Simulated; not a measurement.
**Molecular dynamics of TiHClOF₂ (part 1 of 4)**

System: TiHClOF₂.
Method: RKS PBE-D4/def2-SVP.

It belongs to a series of runs on one base structure; here: dynamics from the start. Figures and captions count atoms from 1; the log counts them from 0 in places.

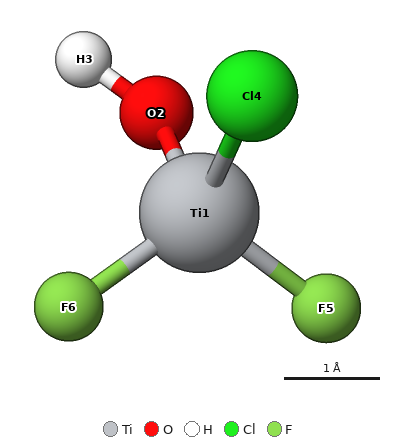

The structure as given in the input (ball-and-stick view, seen at a tilt; atoms are numbered from 1 in the order of the input). Sticks mark near contacts.

### Key numbers

- outcome: finished
- mean temperature over the second half: 111 K
- trajectory: 100 steps, 50 fs
- ensemble: nvt_nose_hoover
- temperature in the input: 300.0 K
- time step: 0.5 fs
- potential energy (last step): −43111.7589 eV
- mean-field energy (last step): −43111.6216 eV
- largest force (length of the vector) (last step): 3.170 eV/Å
- hardware: 2 threads of AMD EPYC (Zen 5), 32 GiB of memory available, shared host
- wall time: 74 s (CPU time 2.4 min)
- peak memory: 0.16 GiB

### Notes

So short a trajectory is not equilibrated. The mean temperature stays far from the 300 K of the thermostat over the second half: the run isn't equilibrated.

### Input
```yaml
crystal:
  periodic: [false, false, false]
  atoms:
    - { symbol: Ti, position_ang: [-0.101225, 0.051406, -0.048198] }
    - { symbol: O, position_ang: [-0.380019, 0.146439, 1.695081] }
    - { symbol: H, position_ang: [-0.329681, -0.481886, 2.437556] }
    - { symbol: Cl, position_ang: [2.063962, -0.075195, -0.447013] }
    - { symbol: F, position_ang: [-0.789786, 1.472041, -0.797664] }
    - { symbol: F, position_ang: [-0.861651, -1.394204, -0.670663] }
basis:
  gaussian: { orbitals: def2-SVP }
hamiltonian:
  xc: pbe
  dispersion: d4
md:
  timestep: 0.5
  n_steps: 100
  ensemble: nvt_nose_hoover
  temperature: 300.0
  initial_velocities: maxwell_boltzmann
  seed: 465536
  nose_hoover: { tau: 100.0, chain_length: 1 }
```

Launched with:
```bash
dft run input.yaml --threads 2 --pin off --max-ram 3072MiB --backend cpu --events-out ev --progress --plain --runs-dir out
```

### What the program printed
```
Engine: dft, x86_64-unknown-linux-gnu
Functional definition: PBE
  parameter kappa = 0.804
  parameter beta = 0.06672455060314922
  exchange = pbe_x(kappa = kappa, mu = beta*pi^2/3)
  correlation = pbe_c(beta = beta)
1072 factors; their error is unknown
mean field evaluation 1: about -43102.2511 eV, gradient 7.5e1 eV
mean field evaluation 2: about -42769.3500 eV, gradient 4.1e2 eV
mean field evaluation 4: about -43104.8898 eV, gradient 5.7e1 eV
mean field evaluation 8: about -43111.8119 eV, gradient 6.1e-1 eV
mean field evaluation 16: about -43111.7714 eV, gradient 7.4e-4 eV
mean field -43111.77141857 eV, -1584.3283774243 hartree, gradient 2.7e-5 eV, S^2 0.000000; 0 other end points of the search recorded, 0 dependent functions left out
the calculation of the forces begins
reference -43111.77152187 eV, -1584.3283812205 hartree; 33, 33 occupied and 63, 63 virtual orbitals, 1072 factors
md step     0: t =     0.00 fs  T =   300.0 K  F+E_penalty+E_count = -43111.90793078 eV  E_kin = 0.155112 eV  conserved = -43111.75281879 eV  (29 SCF iters)
these checks for a lower state are left out or cut short: starts, cluster_reference, orbital_swaps, neighbouring_geometries, increment
1072 factors; their error is unknown
mean field -43111.77070623 eV, -1584.3283512462 hartree, gradient 1.0e-5 eV, S^2 0.000000; 0 other end points of the search recorded, 0 dependent functions left out
the calculation of the forces begins
reference -43111.77080953 eV, -1584.3283550426 hartree; 33, 33 occupied and 63, 63 virtual orbitals, 1072 factors
md step     1: t =     0.50 fs  T =   298.7 K  F+E_penalty+E_count = -43111.90727344 eV  E_kin = 0.154457 eV  conserved = -43111.75281618 eV  (32 SCF iters)
[... from here on the SCF iterations and repeated set-up lines of each step are left out, up to the last step ...]
md step     2: t =     1.00 fs  T =   295.0 K  F+E_penalty+E_count = -43111.90533229 eV  E_kin = 0.152524 eV  conserved = -43111.75280807 eV  (32 SCF iters)
md step     3: t =     1.50 fs  T =   289.0 K  F+E_penalty+E_count = -43111.90223517 eV  E_kin = 0.149438 eV  conserved = -43111.75279789 eV  (32 SCF iters)
md step     4: t =     2.00 fs  T =   281.1 K  F+E_penalty+E_count = -43111.89814396 eV  E_kin = 0.145355 eV  conserved = -43111.75278926 eV  (32 SCF iters)
md step     5: t =     2.50 fs  T =   271.6 K  F+E_penalty+E_count = -43111.89319832 eV  E_kin = 0.140416 eV  conserved = -43111.75278427 eV  (32 SCF iters)
md step     6: t =     3.00 fs  T =   260.5 K  F+E_penalty+E_count = -43111.88748431 eV  E_kin = 0.134705 eV  conserved = -43111.75278267 eV  (32 SCF iters)
md step     7: t =     3.50 fs  T =   248.1 K  F+E_penalty+E_count = -43111.88104252 eV  E_kin = 0.128267 eV  conserved = -43111.75278060 eV  (32 SCF iters)
md step     8: t =     4.00 fs  T =   234.3 K  F+E_penalty+E_count = -43111.87391629 eV  E_kin = 0.121149 eV  conserved = -43111.75277546 eV  (32 SCF iters)
md step     9: t =     4.50 fs  T =   219.4 K  F+E_penalty+E_count = -43111.86620228 eV  E_kin = 0.113451 eV  conserved = -43111.75276411 eV  (32 SCF iters)
md step    10: t =     5.00 fs  T =   203.8 K  F+E_penalty+E_count = -43111.85808713 eV  E_kin = 0.105358 eV  conserved = -43111.75274736 eV  (32 SCF iters)
md step    11: t =     5.50 fs  T =   187.9 K  F+E_penalty+E_count = -43111.84984076 eV  E_kin = 0.097138 eV  conserved = -43111.75272780 eV  (32 SCF iters)
md step    12: t =     6.00 fs  T =   172.3 K  F+E_penalty+E_count = -43111.84177614 eV  E_kin = 0.089100 eV  conserved = -43111.75270914 eV  (32 SCF iters)
md step    13: t =     6.50 fs  T =   157.7 K  F+E_penalty+E_count = -43111.83419105 eV  E_kin = 0.081539 eV  conserved = -43111.75269465 eV  (32 SCF iters)
md step    14: t =     7.00 fs  T =   144.4 K  F+E_penalty+E_count = -43111.82731685 eV  E_kin = 0.074683 eV  conserved = -43111.75268588 eV  (32 SCF iters)
md step    15: t =     7.50 fs  T =   132.8 K  F+E_penalty+E_count = -43111.82129419 eV  E_kin = 0.068676 eV  conserved = -43111.75268217 eV  (32 SCF iters)
md step    16: t =     8.00 fs  T =   123.0 K  F+E_penalty+E_count = -43111.81618357 eV  E_kin = 0.063578 eV  conserved = -43111.75268104 eV  (32 SCF iters)
md step    17: t =     8.50 fs  T =   114.9 K  F+E_penalty+E_count = -43111.81200418 eV  E_kin = 0.059414 eV  conserved = -43111.75267939 eV  (32 SCF iters)
md step    18: t =     9.00 fs  T =   108.7 K  F+E_penalty+E_count = -43111.80878236 eV  E_kin = 0.056210 eV  conserved = -43111.75267508 eV  (30 SCF iters)
md step    19: t =     9.50 fs  T =   104.5 K  F+E_penalty+E_count = -43111.80658519 eV  E_kin = 0.054035 eV  conserved = -43111.75266804 eV  (31 SCF iters)
md step    20: t =    10.00 fs  T =   102.5 K  F+E_penalty+E_count = -43111.80552073 eV  E_kin = 0.052995 eV  conserved = -43111.75266066 eV  (26 SCF iters)
md step    21: t =    10.50 fs  T =   102.9 K  F+E_penalty+E_count = -43111.80570122 eV  E_kin = 0.053197 eV  conserved = -43111.75265670 eV  (25 SCF iters)
md step    22: t =    11.00 fs  T =   105.8 K  F+E_penalty+E_count = -43111.80718566 eV  E_kin = 0.054699 eV  conserved = -43111.75265928 eV  (26 SCF iters)
md step    23: t =    11.50 fs  T =   111.1 K  F+E_penalty+E_count = -43111.80993189 eV  E_kin = 0.057459 eV  conserved = -43111.75266917 eV  (26 SCF iters)
md step    24: t =    12.00 fs  T =   118.6 K  F+E_penalty+E_count = -43111.81378462 eV  E_kin = 0.061322 eV  conserved = -43111.75268427 eV  (26 SCF iters)
md step    25: t =    12.50 fs  T =   127.8 K  F+E_penalty+E_count = -43111.81850756 eV  E_kin = 0.066059 eV  conserved = -43111.75270064 eV  (32 SCF iters)
md step    26: t =    13.00 fs  T =   138.1 K  F+E_penalty+E_count = -43111.82384374 eV  E_kin = 0.071415 eV  conserved = -43111.75271448 eV  (31 SCF iters)
md step    27: t =    13.50 fs  T =   149.3 K  F+E_penalty+E_count = -43111.82957407 eV  E_kin = 0.077175 eV  conserved = -43111.75272389 eV  (32 SCF iters)
md step    28: t =    14.00 fs  T =   160.9 K  F+E_penalty+E_count = -43111.83554714 eV  E_kin = 0.083187 eV  conserved = -43111.75272945 eV  (32 SCF iters)
md step    29: t =    14.50 fs  T =   172.8 K  F+E_penalty+E_count = -43111.84167029 eV  E_kin = 0.089355 eV  conserved = -43111.75273368 eV  (32 SCF iters)
md step    30: t =    15.00 fs  T =   184.9 K  F+E_penalty+E_count = -43111.84787094 eV  E_kin = 0.095605 eV  conserved = -43111.75273955 eV  (32 SCF iters)
md step    31: t =    15.50 fs  T =   197.0 K  F+E_penalty+E_count = -43111.85404990 eV  E_kin = 0.101835 eV  conserved = -43111.75274909 eV  (32 SCF iters)
md step    32: t =    16.00 fs  T =   208.7 K  F+E_penalty+E_count = -43111.86004989 eV  E_kin = 0.107887 eV  conserved = -43111.75276239 eV  (32 SCF iters)
md step    33: t =    16.50 fs  T =   219.6 K  F+E_penalty+E_count = -43111.86565433 eV  E_kin = 0.113548 eV  conserved = -43111.75277745 eV  (32 SCF iters)
md step    34: t =    17.00 fs  T =   229.3 K  F+E_penalty+E_count = -43111.87061858 eV  E_kin = 0.118575 eV  conserved = -43111.75279099 eV  (32 SCF iters)
md step    35: t =    17.50 fs  T =   237.4 K  F+E_penalty+E_count = -43111.87472159 eV  E_kin = 0.122750 eV  conserved = -43111.75279979 eV  (32 SCF iters)
md step    36: t =    18.00 fs  T =   243.6 K  F+E_penalty+E_count = -43111.87781607 eV  E_kin = 0.125928 eV  conserved = -43111.75280171 eV  (32 SCF iters)
md step    37: t =    18.50 fs  T =   247.7 K  F+E_penalty+E_count = -43111.87985615 eV  E_kin = 0.128059 eV  conserved = -43111.75279791 eV  (32 SCF iters)
md step    38: t =    19.00 fs  T =   249.9 K  F+E_penalty+E_count = -43111.88088498 eV  E_kin = 0.129184 eV  conserved = -43111.75279200 eV  (30 SCF iters)
md step    39: t =    19.50 fs  T =   250.2 K  F+E_penalty+E_count = -43111.88098697 eV  E_kin = 0.129382 eV  conserved = -43111.75278702 eV  (32 SCF iters)
md step    40: t =    20.00 fs  T =   249.0 K  F+E_penalty+E_count = -43111.88023176 eV  E_kin = 0.128721 eV  conserved = -43111.75278576 eV  (32 SCF iters)
md step    41: t =    20.50 fs  T =   246.0 K  F+E_penalty+E_count = -43111.87863273 eV  E_kin = 0.127212 eV  conserved = -43111.75278821 eV  (32 SCF iters)
md step    42: t =    21.00 fs  T =   241.4 K  F+E_penalty+E_count = -43111.87614697 eV  E_kin = 0.124814 eV  conserved = -43111.75279240 eV  (32 SCF iters)
md step    43: t =    21.50 fs  T =   234.9 K  F+E_penalty+E_count = -43111.87271156 eV  E_kin = 0.121469 eV  conserved = -43111.75279386 eV  (33 SCF iters)
md step    44: t =    22.00 fs  T =   226.6 K  F+E_penalty+E_count = -43111.86830197 eV  E_kin = 0.117153 eV  conserved = -43111.75279016 eV  (33 SCF iters)
md step    45: t =    22.50 fs  T =   216.5 K  F+E_penalty+E_count = -43111.86297377 eV  E_kin = 0.111922 eV  conserved = -43111.75278072 eV  (33 SCF iters)
md step    46: t =    23.00 fs  T =   204.9 K  F+E_penalty+E_count = -43111.85687257 eV  E_kin = 0.105919 eV  conserved = -43111.75276733 eV  (33 SCF iters)
md step    47: t =    23.50 fs  T =   192.1 K  F+E_penalty+E_count = -43111.85020634 eV  E_kin = 0.099349 eV  conserved = -43111.75275324 eV  (33 SCF iters)
md step    48: t =    24.00 fs  T =   178.8 K  F+E_penalty+E_count = -43111.84319499 eV  E_kin = 0.092427 eV  conserved = -43111.75274166 eV  (33 SCF iters)
md step    49: t =    24.50 fs  T =   165.0 K  F+E_penalty+E_count = -43111.83602004 eV  E_kin = 0.085333 eV  conserved = -43111.75273443 eV  (33 SCF iters)
md step    50: t =    25.00 fs  T =   151.2 K  F+E_penalty+E_count = -43111.82879556 eV  E_kin = 0.078182 eV  conserved = -43111.75273134 eV  (32 SCF iters)
md step    51: t =    25.50 fs  T =   137.4 K  F+E_penalty+E_count = -43111.82157164 eV  E_kin = 0.071025 eV  conserved = -43111.75273020 eV  (32 SCF iters)
md step    52: t =    26.00 fs  T =   123.6 K  F+E_penalty+E_count = -43111.81436828 eV  E_kin = 0.063885 eV  conserved = -43111.75272788 eV  (32 SCF iters)
md step    53: t =    26.50 fs  T =   109.9 K  F+E_penalty+E_count = -43111.80722433 eV  E_kin = 0.056804 eV  conserved = -43111.75272169 eV  (32 SCF iters)
md step    54: t =    27.00 fs  T =    96.5 K  F+E_penalty+E_count = -43111.80023883 eV  E_kin = 0.049881 eV  conserved = -43111.75271081 eV  (32 SCF iters)
md step    55: t =    27.50 fs  T =    83.7 K  F+E_penalty+E_count = -43111.79358342 eV  E_kin = 0.043286 eV  conserved = -43111.75269672 eV  (26 SCF iters)
md step    56: t =    28.00 fs  T =    72.0 K  F+E_penalty+E_count = -43111.78747731 eV  E_kin = 0.037236 eV  conserved = -43111.75268323 eV  (26 SCF iters)
md step    57: t =    28.50 fs  T =    61.8 K  F+E_penalty+E_count = -43111.78213219 eV  E_kin = 0.031937 eV  conserved = -43111.75267388 eV  (25 SCF iters)
md step    58: t =    29.00 fs  T =    53.3 K  F+E_penalty+E_count = -43111.77769573 eV  E_kin = 0.027537 eV  conserved = -43111.75267066 eV  (30 SCF iters)
md step    59: t =    29.50 fs  T =    46.6 K  F+E_penalty+E_count = -43111.77422069 eV  E_kin = 0.024090 eV  conserved = -43111.75267283 eV  (25 SCF iters)
md step    60: t =    30.00 fs  T =    41.7 K  F+E_penalty+E_count = -43111.77167634 eV  E_kin = 0.021568 eV  conserved = -43111.75267734 eV  (25 SCF iters)
md step    61: t =    30.50 fs  T =    38.5 K  F+E_penalty+E_count = -43111.76999484 eV  E_kin = 0.019909 eV  conserved = -43111.75268057 eV  (25 SCF iters)
md step    62: t =    31.00 fs  T =    36.9 K  F+E_penalty+E_count = -43111.76912717 eV  E_kin = 0.019067 eV  conserved = -43111.75268020 eV  (25 SCF iters)
md step    63: t =    31.50 fs  T =    36.8 K  F+E_penalty+E_count = -43111.76907940 eV  E_kin = 0.019049 eV  conserved = -43111.75267626 eV  (25 SCF iters)
md step    64: t =    32.00 fs  T =    38.5 K  F+E_penalty+E_count = -43111.76991253 eV  E_kin = 0.019914 eV  conserved = -43111.75267099 eV  (25 SCF iters)
md step    65: t =    32.50 fs  T =    42.1 K  F+E_penalty+E_count = -43111.77170805 eV  E_kin = 0.021742 eV  conserved = -43111.75266767 eV  (25 SCF iters)
md step    66: t =    33.00 fs  T =    47.5 K  F+E_penalty+E_count = -43111.77451714 eV  E_kin = 0.024584 eV  conserved = -43111.75266910 eV  (24 SCF iters)
md step    67: t =    33.50 fs  T =    55.0 K  F+E_penalty+E_count = -43111.77831670 eV  E_kin = 0.028416 eV  conserved = -43111.75267641 eV  (25 SCF iters)
md step    68: t =    34.00 fs  T =    64.1 K  F+E_penalty+E_count = -43111.78299156 eV  E_kin = 0.033126 eV  conserved = -43111.75268858 eV  (25 SCF iters)
md step    69: t =    34.50 fs  T =    74.5 K  F+E_penalty+E_count = -43111.78835052 eV  E_kin = 0.038528 eV  conserved = -43111.75270281 eV  (25 SCF iters)
md step    70: t =    35.00 fs  T =    85.9 K  F+E_penalty+E_count = -43111.79417017 eV  E_kin = 0.044402 eV  conserved = -43111.75271565 eV  (25 SCF iters)
md step    71: t =    35.50 fs  T =    97.8 K  F+E_penalty+E_count = -43111.80024857 eV  E_kin = 0.050550 eV  conserved = -43111.75272452 eV  (32 SCF iters)
md step    72: t =    36.00 fs  T =   109.9 K  F+E_penalty+E_count = -43111.80644511 eV  E_kin = 0.056833 eV  conserved = -43111.75272898 eV  (32 SCF iters)
md step    73: t =    36.50 fs  T =   122.2 K  F+E_penalty+E_count = -43111.81268740 eV  E_kin = 0.063176 eV  conserved = -43111.75273100 eV  (32 SCF iters)
md step    74: t =    37.00 fs  T =   134.5 K  F+E_penalty+E_count = -43111.81894052 eV  E_kin = 0.069543 eV  conserved = -43111.75273408 eV  (32 SCF iters)
md step    75: t =    37.50 fs  T =   146.8 K  F+E_penalty+E_count = -43111.82515330 eV  E_kin = 0.075878 eV  conserved = -43111.75274133 eV  (32 SCF iters)
md step    76: t =    38.00 fs  T =   158.7 K  F+E_penalty+E_count = -43111.83121039 eV  E_kin = 0.082065 eV  conserved = -43111.75275390 eV  (32 SCF iters)
md step    77: t =    38.50 fs  T =   170.0 K  F+E_penalty+E_count = -43111.83691648 eV  E_kin = 0.087910 eV  conserved = -43111.75276966 eV  (32 SCF iters)
md step    78: t =    39.00 fs  T =   180.2 K  F+E_penalty+E_count = -43111.84202515 eV  E_kin = 0.093171 eV  conserved = -43111.75278505 eV  (32 SCF iters)
md step    79: t =    39.50 fs  T =   188.8 K  F+E_penalty+E_count = -43111.84629570 eV  E_kin = 0.097609 eV  conserved = -43111.75279630 eV  (32 SCF iters)
md step    80: t =    40.00 fs  T =   195.4 K  F+E_penalty+E_count = -43111.84955152 eV  E_kin = 0.101047 eV  conserved = -43111.75280142 eV  (30 SCF iters)
md step    81: t =    40.50 fs  T =   200.0 K  F+E_penalty+E_count = -43111.85171119 eV  E_kin = 0.103403 eV  conserved = -43111.75280057 eV  (32 SCF iters)
md step    82: t =    41.00 fs  T =   202.5 K  F+E_penalty+E_count = -43111.85278248 eV  E_kin = 0.104678 eV  conserved = -43111.75279699 eV  (32 SCF iters)
md step    83: t =    41.50 fs  T =   202.9 K  F+E_penalty+E_count = -43111.85282115 eV  E_kin = 0.104923 eV  conserved = -43111.75279358 eV  (32 SCF iters)
md step    84: t =    42.00 fs  T =   201.5 K  F+E_penalty+E_count = -43111.85188200 eV  E_kin = 0.104189 eV  conserved = -43111.75279254 eV  (32 SCF iters)
md step    85: t =    42.50 fs  T =   198.2 K  F+E_penalty+E_count = -43111.84998161 eV  E_kin = 0.102490 eV  conserved = -43111.75279474 eV  (32 SCF iters)
md step    86: t =    43.00 fs  T =   193.0 K  F+E_penalty+E_count = -43111.84708901 eV  E_kin = 0.099795 eV  conserved = -43111.75279841 eV  (32 SCF iters)
md step    87: t =    43.50 fs  T =   185.8 K  F+E_penalty+E_count = -43111.84315124 eV  E_kin = 0.096052 eV  conserved = -43111.75280045 eV  (32 SCF iters)
md step    88: t =    44.00 fs  T =   176.5 K  F+E_penalty+E_count = -43111.83814183 eV  E_kin = 0.091235 eV  conserved = -43111.75279805 eV  (32 SCF iters)
md step    89: t =    44.50 fs  T =   165.2 K  F+E_penalty+E_count = -43111.83210951 eV  E_kin = 0.085393 eV  conserved = -43111.75278845 eV  (32 SCF iters)
md step    90: t =    45.00 fs  T =   152.2 K  F+E_penalty+E_count = -43111.82520955 eV  E_kin = 0.078678 eV  conserved = -43111.75277271 eV  (32 SCF iters)
md step    91: t =    45.50 fs  T =   138.0 K  F+E_penalty+E_count = -43111.81769216 eV  E_kin = 0.071336 eV  conserved = -43111.75275389 eV  (32 SCF iters)
md step    92: t =    46.00 fs  T =   123.1 K  F+E_penalty+E_count = -43111.80985567 eV  E_kin = 0.063661 eV  conserved = -43111.75273612 eV  (32 SCF iters)
md step    93: t =    46.50 fs  T =   108.2 K  F+E_penalty+E_count = -43111.80198214 eV  E_kin = 0.055929 eV  conserved = -43111.75272268 eV  (32 SCF iters)
md step    94: t =    47.00 fs  T =    93.5 K  F+E_penalty+E_count = -43111.79428741 eV  E_kin = 0.048356 eV  conserved = -43111.75271473 eV  (32 SCF iters)
md step    95: t =    47.50 fs  T =    79.5 K  F+E_penalty+E_count = -43111.78690776 eV  E_kin = 0.041081 eV  conserved = -43111.75270934 eV  (25 SCF iters)
md step    96: t =    48.00 fs  T =    66.1 K  F+E_penalty+E_count = -43111.77993344 eV  E_kin = 0.034197 eV  conserved = -43111.75270355 eV  (25 SCF iters)
md step    97: t =    48.50 fs  T =    53.8 K  F+E_penalty+E_count = -43111.77345986 eV  E_kin = 0.027804 eV  conserved = -43111.75269445 eV  (25 SCF iters)
md step    98: t =    49.00 fs  T =    42.6 K  F+E_penalty+E_count = -43111.76763281 eV  E_kin = 0.022048 eV  conserved = -43111.75268135 eV  (25 SCF iters)
md step    99: t =    49.50 fs  T =    33.1 K  F+E_penalty+E_count = -43111.76265969 eV  E_kin = 0.017137 eV  conserved = -43111.75266607 eV  (26 SCF iters)
these checks for a lower state are left out or cut short: starts, cluster_reference, orbital_swaps, neighbouring_geometries, increment
1072 factors; their error is unknown
mean field evaluation 768: about -43111.6633 eV, gradient 1.5e-1 eV
mean field -43111.62149621 eV, -1584.3228678791 hartree, gradient 2.3e-5 eV, S^2 0.000000; 0 other end points of the search recorded, 0 dependent functions left out
the calculation of the forces begins
reference -43111.62159916 eV, -1584.3228716624 hartree; 33, 33 occupied and 63, 63 virtual orbitals, 1072 factors
1072 factors; their error is unknown
mean field -43111.62149621 eV, -1584.3228678791 hartree, gradient 2.2e-5 eV, S^2 0.000000; 1 other end points of the search recorded, 0 dependent functions left out
the calculation of the forces begins
reference -43111.62159916 eV, -1584.3228716624 hartree; 33, 33 occupied and 63, 63 virtual orbitals, 1072 factors
md step   100: t =    50.00 fs  T =    25.7 K  F+E_penalty+E_count = -43111.75878153 eV  E_kin = 0.013309 eV  conserved = -43111.75265212 eV  (30 SCF iters)
```
